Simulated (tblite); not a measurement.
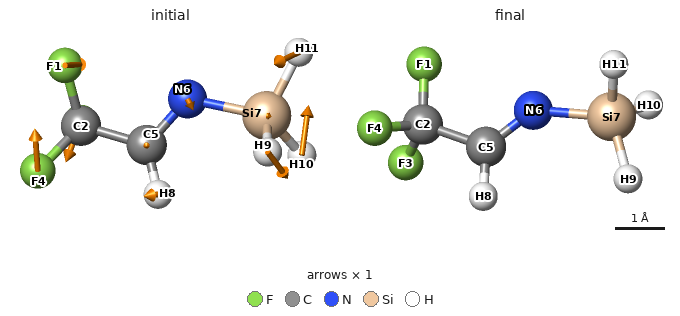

The structure of C2H4F3NSi before (left) and after (right) a relaxation, at one scale. The orange arrows give the displacements, at their true length.

Style: ball-and-stick. Shown at a tilt.

Computed with GFN2-xTB geometry optimisation, gas phase (tblite 0.8.0). 

> Describe what moved and what it gained.

The largest move after the best rigid fit is that of H10, 1.07 Å. By element the largest moves are H 1.07 Å, F 1.05 Å, N 0.27 Å, Si 0.11 Å, C 0.08 Å. Among the contacts that change: F1–C2 1.387 → 1.330 Å, N6–Si7 1.775 → 1.731 Å, C2–F4 1.387 → 1.345 Å, C5–N6 1.280 → 1.239 Å. Bond angles that change, for instance: C5–N6–Si7 119.4° → 134.9°, C2–C5–H8 121.7° → 112.1°, N6–Si7–H10 110.8° → 101.5°. Among other motions, groups turn about N6–Si7 by about 50°, C2–C5 by about 35°. After 122 geometry steps the energy has fallen by 46.1 kJ/mol. The run took 0.49 s on 1 thread of Arm Neoverse V2, with other jobs on the host.
